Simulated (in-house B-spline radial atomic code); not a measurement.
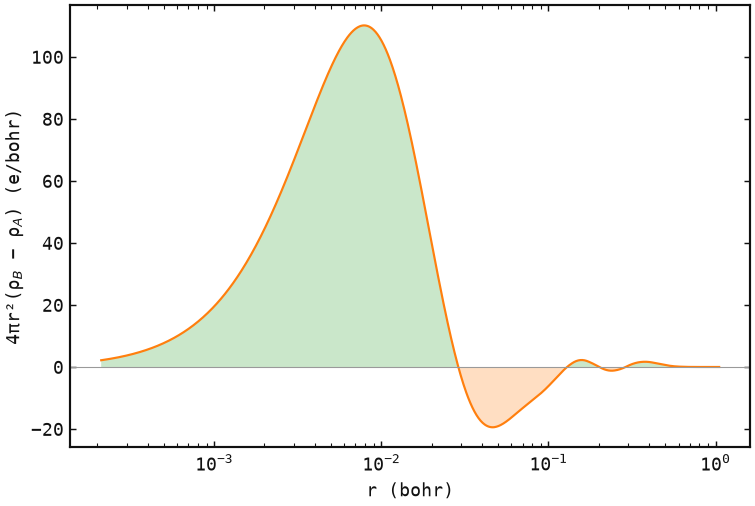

Two charge states of americium were computed: Am⁵⁶⁺ in [He] 2s1 2p6 3s2 3p6 3d10 4s2 4p6 4d4 (open shells shared over both j by 2j + 1); Am⁵⁷⁺ in 2s2 2p6 3s2 3p6 3d10 4s2 4p6 4d4 (open shells shared over both j by 2j + 1). All numbers are computed, not measured: Dirac-Hartree-Fock, average of configuration, Fermi nucleus, basis-set limit (an in-house B-spline radial code).

The plot shows the radial density of run B less that of run A; on the logarithmic r axis, areas aren't charges.

### Assign A and B and describe the change of the density.

A is Am⁵⁷⁺ in 2s2 2p6 3s2 3p6 3d10 4s2 4p6 4d4 (open shells shared over both j by 2j + 1); B is Am⁵⁶⁺ in [He] 2s1 2p6 3s2 3p6 3d10 4s2 4p6 4d4 (open shells shared over both j by 2j + 1). B holds 2.1 electrons more than A where the difference is positive (most at r = 0.0079 bohr) and 1.1 electrons fewer where it is negative (most at r = 0.046 bohr), a net change of +1. The energy of B less that of A is −232.6 keV.

Time and hardware: of two timed runs behind this, the shorter took 0.34 s of wall time and the longer 0.46 s, on one thread (processor not recorded).
